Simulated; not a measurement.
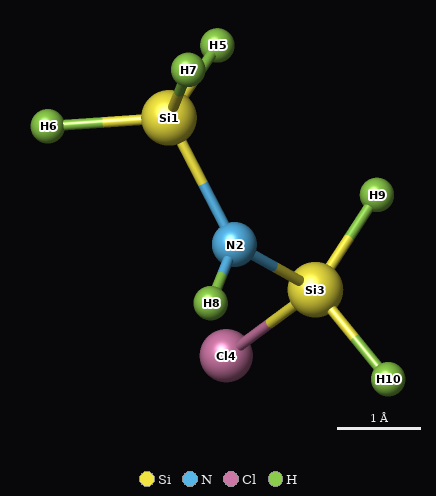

Fig. 1: The structure (ball-and-stick view, seen at a tilt; atoms are numbered from 1 in the order of the input).

**Si2NH6Cl (charge +1): single-point calculation**

System: Si2NH6Cl, charge +1, multiplicity 2.
Method: HF/STO-3G, UHF.

The geometry is that of the parent species in another charge or spin state. The geometry comes from this level: PBE0-D4/def2-TZVP.

### The input
```yaml
crystal:
  periodic: [false, false, false]
  atoms:
    - {symbol: Si, position_ang: [-0.375100, 1.453700, 0.454700]}
    - {symbol: N, position_ang: [0.207800, -0.171100, 0.616800]}
    - {symbol: Si, position_ang: [0.479300, -1.307600, -0.629300]}
    - {symbol: Cl, position_ang: [-1.223800, -2.339800, -1.175500]}
    - {symbol: H, position_ang: [-0.292600, 1.791900, -0.987400]}
    - {symbol: H, position_ang: [-1.780500, 1.597900, 0.919500]}
    - {symbol: H, position_ang: [0.465000, 2.389000, 1.248200]}
    - {symbol: H, position_ang: [0.223500, -0.545900, 1.555800]}
    - {symbol: H, position_ang: [0.936900, -0.590100, -1.836900]}
    - {symbol: H, position_ang: [1.442500, -2.329100, -0.163000]}
basis:
  gaussian:
    orbitals: STO-3G
hamiltonian:
  xc: hf
accuracy: high
output: {orbitals: {seedname: orbitals}}
total_charge: 1
magnetization:
  spin_polarized: true
  initial_magnetization: 1
```

Launch command:
```bash
dft run molecule.yaml --threads 1 --pin off --max-ram 2610MiB --events-out events.jsonl --progress --plain --runs-dir runs
```

### Output
```
Functional definition: HF
  name "HF"
  exchange = exact_x
  correlation = 0
765 factors; integrals over basis functions are off by at most 1.3e-8 eV
mean field evaluation 1: about -29463.7247 eV, gradient 1.4e1 eV
mean field evaluation 2: about -29463.7773 eV, gradient 1.4e1 eV
mean field evaluation 4: about -29466.8450 eV, gradient 3.0e0 eV
mean field evaluation 8: about -29467.1500 eV, gradient 9.8e-2 eV
mean field evaluation 16: about -29467.1470 eV, gradient 2.4e-8 eV
mean field evaluation 32: about -29467.0927 eV, gradient 4.9e-1 eV
mean field -29467.14701221 eV, -1082.8976791490 hartree, gradient 2.4e-8 eV, S^2 0.763068; 0 other end points of the search recorded, 0 dependent functions left out
reference -29467.14701221 eV, -1082.8976791490 hartree; 29, 28 occupied and 9, 10 virtual orbitals, 765 factors
Total energy: -29467.14701221 eV, -1082.8976791490 hartree
```

### Results in brief

| quantity | value |
| --- | --- |
| outcome | converged |
| total energy | −1082.897679 hartree |
| basis functions | 38 |
| ⟨S²⟩ | 0.763 |
| SCF solution under orbital rotations | stable |
| HOMO (either spin) | −15.17 eV |
| LUMO (either spin) | −3.54 eV |
| hardware | 1 thread of Arm Neoverse V2, 24 GiB of memory available, shared host |
| wall time | 0.7 s |
| peak memory | 0.11 GiB |
